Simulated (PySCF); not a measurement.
# C$_{4}$H$_{16}$N$_{2}$Si$_{2}$: what the fields show

```xyz
24

C    -1.7072    1.3134   -0.9815
C    -1.5389    0.0157   -0.1979
C    -2.4267    0.0567    1.0523
C    -1.9446   -1.1753   -1.0774
N    -0.1599   -0.1273    0.2304
Si    1.2580    0.3642   -0.6019
Si    3.0052   -0.5881    0.5295
N     4.3815    0.3611    0.1063
H    -2.7523    1.4601   -1.2428
H    -1.1197    1.2839   -1.8941
H    -1.3728    2.1551   -0.3823
H    -2.1225    0.8812    1.6927
H    -3.4701    0.1914    0.7783
H    -2.3351   -0.8703    1.6159
H    -2.9772   -1.0783   -1.4036
H    -1.3010   -1.2225   -1.9523
H    -1.8415   -2.1065   -0.5233
H    -0.0724   -0.9056    0.8671
H     1.2628    1.8369   -0.6465
H     1.2449   -0.0251   -2.0362
H     3.1869   -2.0294    0.2359
H     2.9944   -0.5218    1.9967
H     4.5293    0.6025   -0.8597
H     5.2672    0.1477    0.5355
```

Geometry: GFN2-xTB.

These are results of PBE0/pcSseg-1, SCF density, gas phase, non-relativistic in PySCF 2.14.0, not measurements.

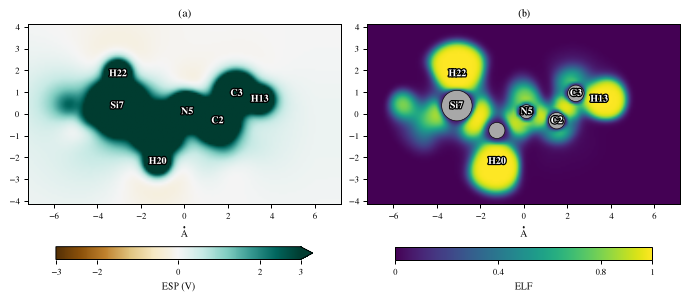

Figure 1. (a) electrostatic potential; (b) ELF on the plane of atoms C3, C2 and N5. Grey discs cover the atomic cores in the ELF map.

> What do the fields say about this system?

- The section cuts through C, N, Si and H sites.
- C–N (1.45 Å): the ELF peaks at about 0.90 between the atoms, as expected for a covalent bond.
- C–C (1.53 Å): the ELF peaks at about 0.95 between the atoms; localised, covalent bonding.
- C–H (1.09 Å): the ELF climbs to about 1 towards the hydrogen, as it does in any bond to H: a covalent bond by its length.
- Si–H (1.47 Å): the ELF climbs to about 1 towards the hydrogen.
- The potential has no marked negative region in this plane.

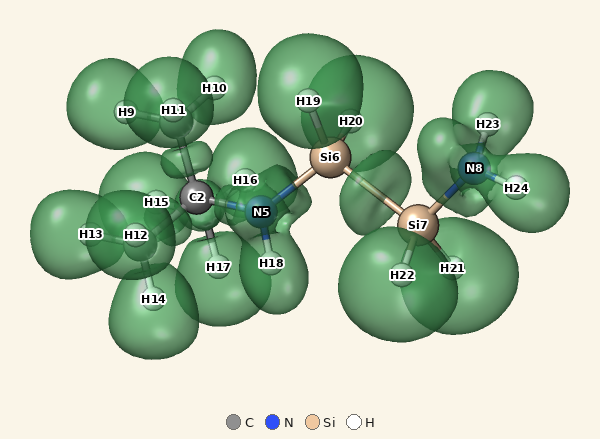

Figure 2. Isosurface of the electron localisation function at 0.75 (green), seen at a tilt. Only the valence region is drawn (cores and ρ < 0.01 e/Å³ removed).

> Where are the electrons localised?

The surface consists of three regions between bonded C–C atoms (shared pairs), one region between bonded Si–Si atoms (shared pairs), 13 regions around hydrogen nuclei and two joined regions spread over several atoms (H, N), in which their bonds and any lone pairs are merged.

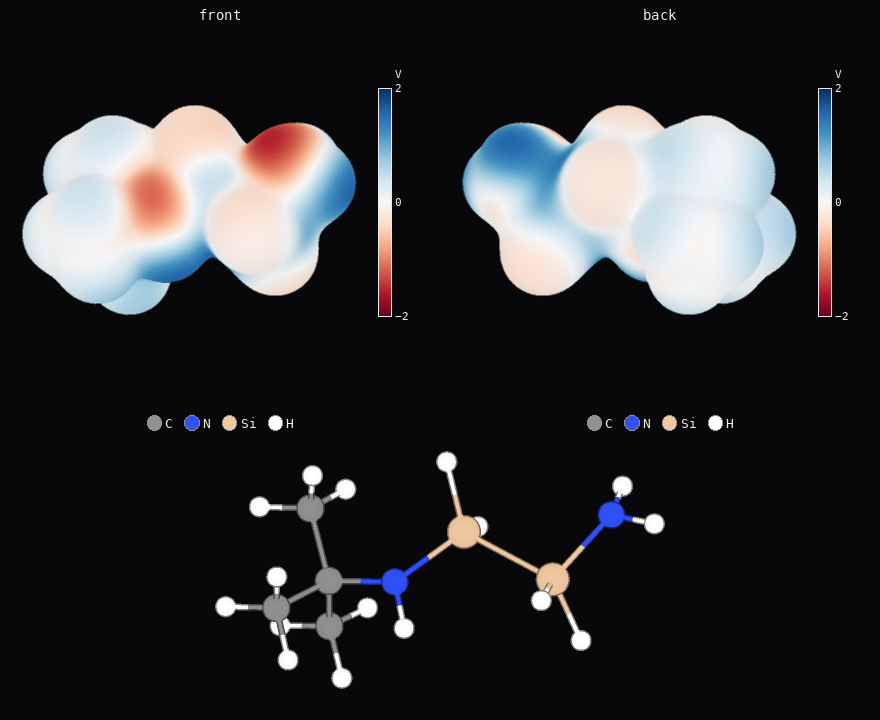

Figure 3. The molecular electrostatic potential painted on the density surface at 0.002 e/bohr³, seen from the front and from behind; red is negative and blue positive. The bare structure is drawn below in the same view.

> Which sites attract a positive test charge, and which a negative one?

A positive charge is drawn to the negative regions and a negative charge to the positive ones. The most negative region (about −1.5 V) lies over N8, the most positive (about +1.5 V) over Si7, H18, H23 and H24. N8 is a likely acceptor of a hydrogen bond.

> What dipole moment does the calculation give?

Its dipole moment is 0.78 D.

Time and hardware: the PBE0/pcSseg-1 NMR shielding run behind this (24 atoms in its input) took 2.6 min on one thread of Intel Xeon at 2.5 GHz, with a peak memory of 1.1 GiB. The host was shared with other jobs, which can slow a run.
